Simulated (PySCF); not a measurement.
## Excited-state calculation of SiH$_{4}$O

SiH$_{4}$O, SMILES O[SiH3], computed with TDDFT PBE0/def2-SVPD, vertical, gas phase, core orbitals frozen in the response (PySCF 2.14.0).

The geometry comes from this level: GFN2-xTB, MD frame at 250 fs, 300 K. It belongs to a series of runs on one base structure; here: MD frame at 250 fs, 300 K.

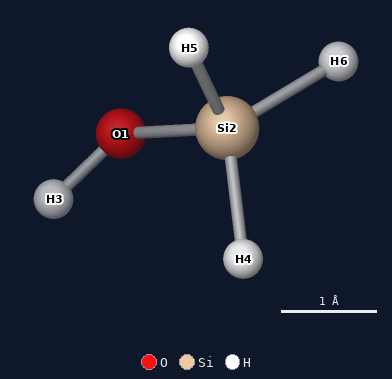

Figure 1. The structure (ball-and-stick view, seen at a tilt; atoms are numbered from 1 in the order of the input). Bond lengths as drawn: H–O 0.99 Å, H–Si 1.45 to 1.47 Å and O–Si 1.61 Å.

**Input**
```
{"job": {"kind": "uv", "xc": "PBE0", "basis": "def2-SVPD", "nstates": 5, "ntriplets": 0}, "charge": 0, "multiplicity": 1}
O      0.484500    -0.789500     1.049800
Si    -0.761000    -0.238500     0.185400
H      0.800100    -1.727900     1.032000
H     -1.631300    -1.388000     0.004000
H     -0.351000     0.302500    -1.121600
H     -1.310000     0.936100     0.855700
```

The first line tells a small driver script what to run in PySCF; the rest is the geometry in Å.

Run on 1 CPU thread, shared host.

Launch command:
```bash
OMP_NUM_THREADS=1 python <driver script> task.json out
```

**Output**
```
coarse grid: 5192 points
cycle   1  E = -366.6609781179  dE =  2.574e-02  |g| = 6.413e-01  |ddm| = 2.342e+00
cycle   2  E = -366.5171862561  dE =  1.438e-01  |g| = 1.067e+00  |ddm| = 1.266e+00
cycle   3  E = -366.7384967659  dE = -2.213e-01  |g| = 4.037e-02  |ddm| = 7.796e-01
cycle   4  E = -366.7388870776  dE = -3.903e-04  |g| = 7.024e-03  |ddm| = 7.471e-02
cycle   5  E = -366.7388984073  dE = -1.133e-05  |g| = 8.517e-04  |ddm| = 9.057e-03
cycle   6  E = -366.7388986437  dE = -2.364e-07  |g| = 1.606e-04  |ddm| = 1.746e-03
final grid: 44624 points
cycle   7  E = -366.7894172509  dE = -6.357e-06  |g| = 4.536e-03  |ddm| = 1.473e-02
cycle   8  E = -366.7894116794  dE =  5.571e-06  |g| = 7.105e-03  |ddm| = 8.090e-03
cycle   9  E = -366.7894210370  dE = -9.358e-06  |g| = 9.686e-05  |ddm| = 5.061e-03
cycle  10  E = -366.7894210399  dE = -2.863e-09  |g| = 3.563e-05  |ddm| = 2.165e-04
cycle  11  E = -366.7894210403  dE = -3.956e-10  |g| = 4.440e-06  |ddm| = 5.495e-05
```

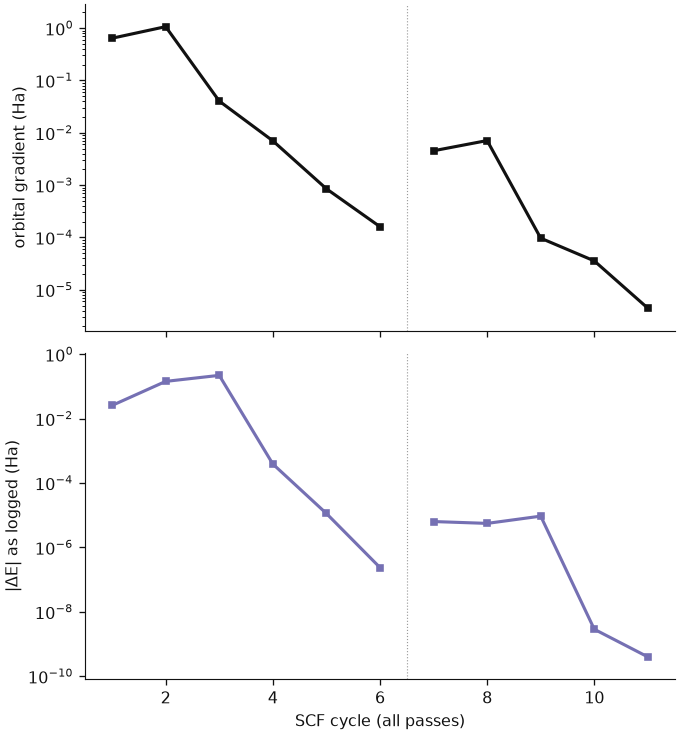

Figure 2. Convergence of the self-consistent field: orbital gradient and size of the energy change against the SCF cycle. The dotted line marks the change from a coarse to the final integration grid. The first 6 cycles use a coarse grid, the final grid takes over at cycle 7, and the field converges after 11 cycles in all.

```
converged SCF energy = -366.7894210403

Static polarisability (au): isotropic 32.394, principal 31.207 31.714 34.260

Singlet excitations
state   eV       nm        f      main configurations
  1   6.9339    178.8   0.00099   H->L 0.98
  2   7.6486    162.1   0.00623   H-1->L 0.98
  3   8.3083    149.2   0.03727   H->L+1 0.95
  4   8.6918    142.6   0.03417   H->L+2 0.53, H->L+3 0.31, H-2->L 0.12
  5   8.8177    140.6   0.03646   H->L+3 0.41, H->L+2 0.22, H->L+4 0.22
```

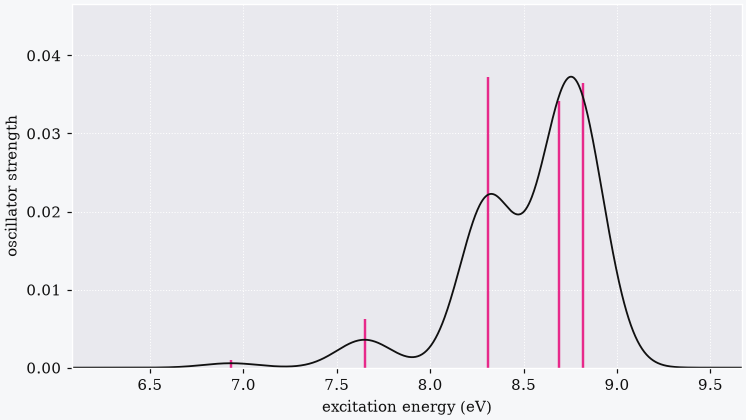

Figure 3. Computed excitations as sticks (degenerate states added up, dark ones marked on the axis), with a Gaussian envelope of 0.35 eV full width at half maximum, scaled to the tallest. Of the 5 states the lowest lies at 6.93 eV (f = 0.001); the strongest line is at 8.31 eV, or 149 nm (f = 0.037).

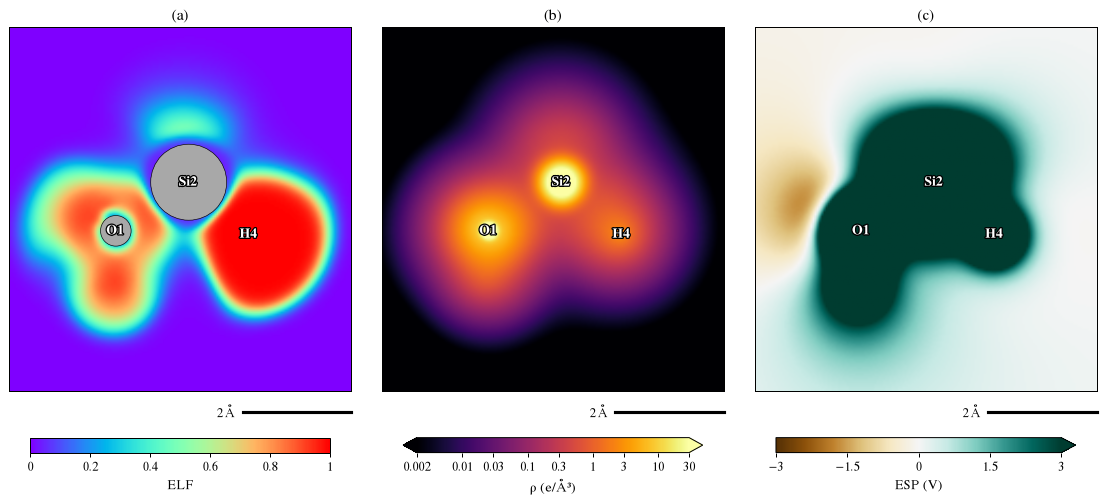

Figure 4. (a) ELF; (b) total electron density; (c) electrostatic potential on the plane of atoms O1, Si2 and H4. Grey discs, where drawn, cover atomic cores. Si–O (1.61 Å): ρ at the midpoint is about 1.2 e/Å³; the ELF peaks at about 0.85 between the atoms (a shared but strongly polarised pair). Si–H (1.45 Å): ρ is about 0.81 e/Å³ halfway; the ELF climbs to about 1 towards the hydrogen, as it does in any bond to H.

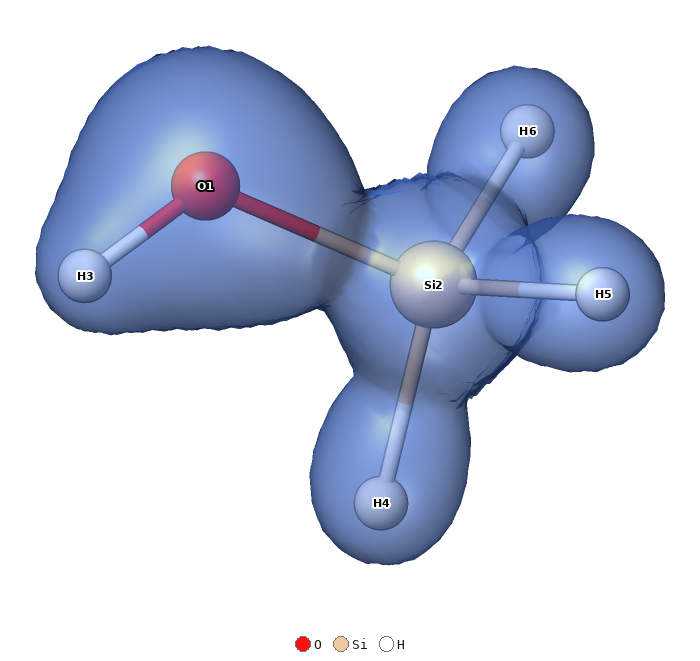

Figure 5. Isosurface of the electron density at 0.6 e/Å³ (blue), seen at an oblique angle. At this value the surface is in one piece. On the grid the lowest density along these lines, outside the cores, is 0.99 e/Å³ (Si–O, 1.61 Å), 2.2 e/Å³ (O–H, 0.99 Å) and 0.81 e/Å³ (Si–H, 1.45 Å).

**Results in brief**

```tsv
quantity	value
outcome	converged
total energy	−366.789421 hartree
HOMO	−8.58 eV
LUMO	−0.12 eV
dipole moment	1.33 D
mean polarisability	32.39 a.u.
lowest excitation	6.93 eV
wall time	7.9 s
peak memory	0.34 GiB
```

Hardware used: one thread of AMD EPYC. The machine was shared with other jobs.
